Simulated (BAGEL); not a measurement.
**C2H4F2O (SMILES COC(F)F) at HF/STO-3G (density fitting with qzvpp-jkfit)**

Aim: the vertical singlet–triplet gap of C2H4F2O at HF/STO-3G (density fitting with qzvpp-jkfit), from 2 runs. 

Program for the calculation: BAGEL 1.2.2.

## Step 1: Starting point

The species is C2H4F2O (9 atoms), meant as a singlet with charge 0. SMILES: `COC(F)F`. Geometry: relaxed at PBE0-D4/def2-TZVP. This is one conformer, not always the lowest.

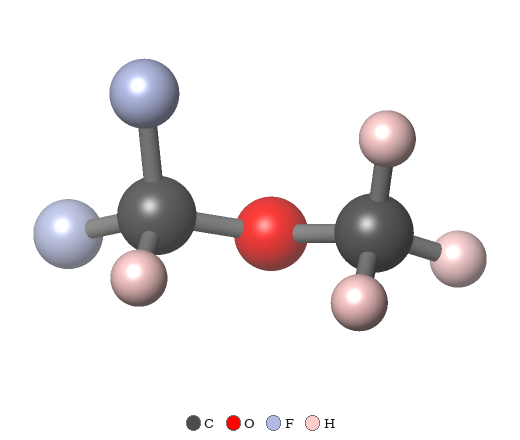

Viewed from a chosen angle; carbon dark grey, oxygen red, fluorine light blue, hydrogen pink.

## Step 2: The energy at HF/STO-3G (density fitting with qzvpp-jkfit)

calc.json reads:

```json
{ "bagel": [

{
  "title": "molecule",
  "basis": "sto-3g",
  "df_basis": "qzvpp-jkfit",
  "angstrom": true,
  "geometry": [
    { "atom": "C", "xyz": [   -0.560000,   -0.363900,   -0.987900 ] },
    { "atom": "O", "xyz": [    0.678700,    0.036200,   -0.429000 ] },
    { "atom": "C", "xyz": [    0.604600,    0.382100,    0.873300 ] },
    { "atom": "F", "xyz": [    0.382200,   -0.706300,    1.658700 ] },
    { "atom": "F", "xyz": [    1.789300,    0.891600,    1.222900 ] },
    { "atom": "H", "xyz": [   -1.321600,    0.411900,   -0.848400 ] },
    { "atom": "H", "xyz": [   -0.385900,   -0.506900,   -2.051900 ] },
    { "atom": "H", "xyz": [   -0.908700,   -1.300000,   -0.545200 ] },
    { "atom": "H", "xyz": [   -0.190200,    1.108900,    1.090500 ] }
  ]
},
{
  "title": "hf"
},
{
  "title": "print",
  "file": "orbitals.molden",
  "orbitals": true
}

]}
```

Launch:

```bash
$ BAGEL_NUM_THREADS=1 BAGEL calc.json > calc.out
```

The program printed:

```text
* using 1 threads per process

  ===============================================================
  ===============================================================

  *** Geometry ***

  { "atom" : "C", "xyz" : [     -1.058247,     -0.687671,     -1.866860 ] },
  { "atom" : "O", "xyz" : [      1.282557,      0.068408,     -0.810693 ] },
  { "atom" : "C", "xyz" : [      1.142528,      0.722064,      1.650298 ] },
  { "atom" : "F", "xyz" : [      0.722253,     -1.334714,      3.134489 ] },
  { "atom" : "F", "xyz" : [      3.381287,      1.684880,      2.310946 ] },
  { "atom" : "H", "xyz" : [     -2.497462,      0.778378,     -1.603244 ] },
  { "atom" : "H", "xyz" : [     -0.729245,     -0.957902,     -3.877529 ] },
  { "atom" : "H", "xyz" : [     -1.717194,     -2.456644,     -1.030279 ] },
  { "atom" : "H", "xyz" : [     -0.359426,      2.095517,      2.060746 ] },

  Number of auxiliary basis functions:      453

  Since a DF basis is specified, we compute 2- and 3-index integrals:
    o Being stored without compression. Storage requirement is 0.003 GB

  Number of basis functions:       29
  Number of electrons      :       42

    * METHOD: MOLECULE                             0.13

  *** RHF ***

  === Nuclear Repulsion ===
   198.9479422705

      * DIIS with orbital gradients will be used.

  === RHF iteration (sto-3g) ===
      0       -346.88626422          0.02562579           0.01
      1       -347.04071932          0.00654212           0.01
      2       -347.05066427          0.00129984           0.01
      3       -347.05157839          0.00017506           0.01
      4       -347.05159365          0.00004259           0.01
      5       -347.05159447          0.00000554           0.01
      6       -347.05159449          0.00000152           0.01
      7       -347.05159449          0.00000047           0.01
      8       -347.05159449          0.00000008           0.01
      9       -347.05159449          0.00000002           0.01
     10       -347.05159449          0.00000000           0.01
    * SCF iteration converged.

    * Permanent dipole moment:
           (    0.791902,    -0.120230,     0.252385) a.u.

    * METHOD: HF                                   0.21

    * METHOD: PRINT                                0.00

  ===============================================================
```

It took 0.46 s on 1 thread of Arm Neoverse V2, shared host.

## Step 3: The triplet

hf.json reads:

```json
{ "bagel" : [

{
  "title" : "molecule",
  "basis" : "sto-3g",
  "df_basis" : "qzvpp-jkfit",
  "angstrom" : "true",
  "geometry" : [
    { "atom" : "C", "xyz" : [      -0.560000,      -0.363900,      -0.987900 ] },
    { "atom" : "O", "xyz" : [       0.678700,       0.036200,      -0.429000 ] },
    { "atom" : "C", "xyz" : [       0.604600,       0.382100,       0.873300 ] },
    { "atom" : "F", "xyz" : [       0.382200,      -0.706300,       1.658700 ] },
    { "atom" : "F", "xyz" : [       1.789300,       0.891600,       1.222900 ] },
    { "atom" : "H", "xyz" : [      -1.321600,       0.411900,      -0.848400 ] },
    { "atom" : "H", "xyz" : [      -0.385900,      -0.506900,      -2.051900 ] },
    { "atom" : "H", "xyz" : [      -0.908700,      -1.300000,      -0.545200 ] },
    { "atom" : "H", "xyz" : [      -0.190200,       1.108900,       1.090500 ] }
  ]
},

{
  "title" : "uhf",
  "nopen" : 2
},

{
  "title" : "print",
  "file" : "orbitals.molden",
  "orbitals" : "true"
}

]}
```

Launch:

```bash
$ BAGEL_NUM_THREADS=1 BAGEL hf.json > hf.out
```

The program printed:

```text
* using 1 threads per process

  ===============================================================
  ===============================================================

  *** Geometry ***

  { "atom" : "C", "xyz" : [     -1.058247,     -0.687671,     -1.866860 ] },
  { "atom" : "O", "xyz" : [      1.282557,      0.068408,     -0.810693 ] },
  { "atom" : "C", "xyz" : [      1.142528,      0.722064,      1.650298 ] },
  { "atom" : "F", "xyz" : [      0.722253,     -1.334714,      3.134489 ] },
  { "atom" : "F", "xyz" : [      3.381287,      1.684880,      2.310946 ] },
  { "atom" : "H", "xyz" : [     -2.497462,      0.778378,     -1.603244 ] },
  { "atom" : "H", "xyz" : [     -0.729245,     -0.957902,     -3.877529 ] },
  { "atom" : "H", "xyz" : [     -1.717194,     -2.456644,     -1.030279 ] },
  { "atom" : "H", "xyz" : [     -0.359426,      2.095517,      2.060746 ] },

  Number of auxiliary basis functions:      453

  Since a DF basis is specified, we compute 2- and 3-index integrals:
    o Being stored without compression. Storage requirement is 0.003 GB

  Number of basis functions:       29
  Number of electrons      :       42

    * METHOD: MOLECULE                             0.13

  *** Open-shell HF ***

  === Nuclear Repulsion ===
   198.9479422705

      * DIIS with orbital gradients will be used.

  === UHF iteration (sto-3g) ===
      0       -346.45751780          0.04729641           0.03
      1       -346.63249510          0.01367629           0.03
      2       -346.65740022          0.00543731           0.03
      3       -346.66314389          0.00257133           0.03
      4       -346.66597667          0.00076565           0.03
      5       -346.66633785          0.00047794           0.03
      6       -346.66648254          0.00035516           0.03
      7       -346.66654881          0.00025582           0.03
      8       -346.66661146          0.00014714           0.03
      9       -346.66663386          0.00006326           0.03
     10       -346.66663668          0.00002553           0.03
     11       -346.66663705          0.00000951           0.03
     12       -346.66663720          0.00000354           0.03
     13       -346.66663724          0.00000214           0.03
     14       -346.66663725          0.00000134           0.03
     15       -346.66663725          0.00000079           0.03
     16       -346.66663725          0.00000053           0.03
     17       -346.66663725          0.00000030           0.03
     18       -346.66663725          0.00000021           0.03
     19       -346.66663725          0.00000011           0.03
     20       -346.66663725          0.00000007           0.03
     21       -346.66663725          0.00000003           0.03
     22       -346.66663725          0.00000002           0.03
     23       -346.66663725          0.00000000           0.03
    * SCF iteration converged.

    * S^2 (UHF) is 2.0104

    * Permanent dipole moment:
           (   -0.013994,    -0.377449,    -0.269076) a.u.

    * METHOD: UHF                                  0.74

    * METHOD: PRINT                                0.00

  ===============================================================
```

Run time: 0.99 s. Hardware: 1 thread of Arm Neoverse V2, shared host.

## Step 4: What came out

At HF/STO-3G (density fitting with qzvpp-jkfit):

| quantity | value |
| --- | --- |
| singlet: total energy | -347.05159 Eh |
| singlet: dipole moment | 2.13 D |
| singlet: HOMO energy | -10.14 eV |
| singlet: LUMO energy | 14.75 eV |
| singlet: HOMO–LUMO gap | 24.89 eV |
| triplet: total energy | -346.66664 Eh |
| triplet: dipole moment | 1.18 D |
| triplet: ⟨S²⟩ | 2.010 |
| vertical energy of the triplet above the singlet | 10.475 eV |

What this shows: At this shape the triplet lies 10.48 eV (242 kcal/mol) above the singlet. In a minimal basis such a difference can be off by several eV, whatever the method.
